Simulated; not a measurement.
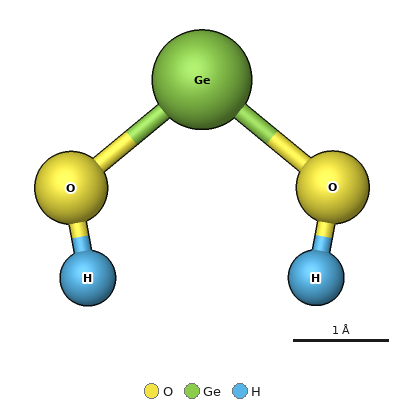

Figure 1. The input geometry (ball-and-stick view, seen on its broad side). Sticks mark near contacts. Bond lengths as drawn: Ge–O 1.79 Å and H–O 0.97 Å.

# Run report: GeH2O2, single-point calculation

- system: GeH2O2, SMILES [OH][Ge][OH]
- method: wB97M-V/def2-TZVPP, RKS

The geometry was optimised with wB97X-V/def2-SVP.

Input file:
```yaml
crystal:
  periodic: [false, false, false]
  atoms:
    - symbol: O
      position_ang: [-1.324830, -0.098880, -0.373035]
    - symbol: Ge
      position_ang: [-0.320024, -0.905265, 0.864980]
    - symbol: O
      position_ang: [1.266694, -0.141161, 0.563259]
    - symbol: H
      position_ang: [-0.917037, 0.554307, -0.956913]
    - symbol: H
      position_ang: [1.345197, 0.517399, -0.139591]
basis:
  gaussian:
    orbitals: def2-TZVPP
magnetization:
  spin_polarized: false
  initial_magnetization: 0
hamiltonian:
  xc: {name: wB97M-V}
```

Hardware: 1 thread of Arm Neoverse V2, 24 GiB of memory available, shared host.

Launch command:
```bash
dft run input.yaml --threads 1 --pin off --max-ram 3480MiB --events-out events.jsonl --progress --plain --runs-dir runs
```

Log:
```
Functional definition: wB97M-V
  name "wB97M-V"
  parameter omega = 0.3/bohr
  parameter cx = 0.15
  parameter cx01 = 1.007
  parameter cx10 = 0.259
  parameter css00 = 0.443
  parameter css04 = -1.437
  parameter css10 = -4.535
  parameter css20 = -3.390
  parameter css43 = 4.278
  parameter cos00 = 1.000
  parameter cos10 = 1.358
  parameter cos20 = 2.924
  parameter cos21 = -8.812
  parameter cos60 = -1.390
  parameter cos61 = 9.142
  parameter b = 6.0
  parameter c = 0.01
  gx(w, u) = 1 - cx + cx01*u + cx10*w
  gss(w, u) = css00 + css04*u^4 + css10*w + css20*w^2 + css43*w^4*u^3
  gos(w, u) = cos00 + cos10*w + (cos20 + cos21*u)*w^2 + (cos60 + cos61*u)*w^6
  exchange = spin_sum(e_x_unif_sr(omega)*gx(b97_w, b97_u_x)) + cx*exact_x_sr(omega) + exact_x_lr(omega)
  correlation = spin_sum(e_c_pw_mod_same_spin*gss(b97_w, b97_u_same))
      + integral(e_c_pw_mod_opposite_spin*gos(b97_w_opposite, b97_u_opposite)) + vv10(b, c)
806 factors; their error is unknown
157 factors; integrals over basis functions are off by at most 2.7e-5 eV
mean field evaluation 1: about -60635.8973 eV, gradient 7.0e1 eV
mean field evaluation 2: about -60631.2137 eV, gradient 8.9e1 eV
mean field evaluation 4: about -60643.7985 eV, gradient 1.8e0 eV
mean field evaluation 8: about -60643.9674 eV, gradient 3.1e-2 eV
mean field -60643.96740102 eV, -2228.6246960301 hartree, gradient 4.9e-5 eV, S^2 0.000000; 0 other end points of the search recorded, 0 dependent functions left out
reference -60643.96743379 eV, -2228.6246972341 hartree; 25, 25 occupied and 113, 113 virtual orbitals, 806 factors
Total energy: -60643.96743379 eV, -2228.6246972341 hartree
```

Results in brief:

| quantity | value |
| --- | --- |
| outcome | converged |
| total energy | −2228.624697 hartree |
| basis functions | 138 |
| SCF solution under orbital rotations | stable |
| wall time | 7.8 s |
| peak memory | 0.3 GiB |
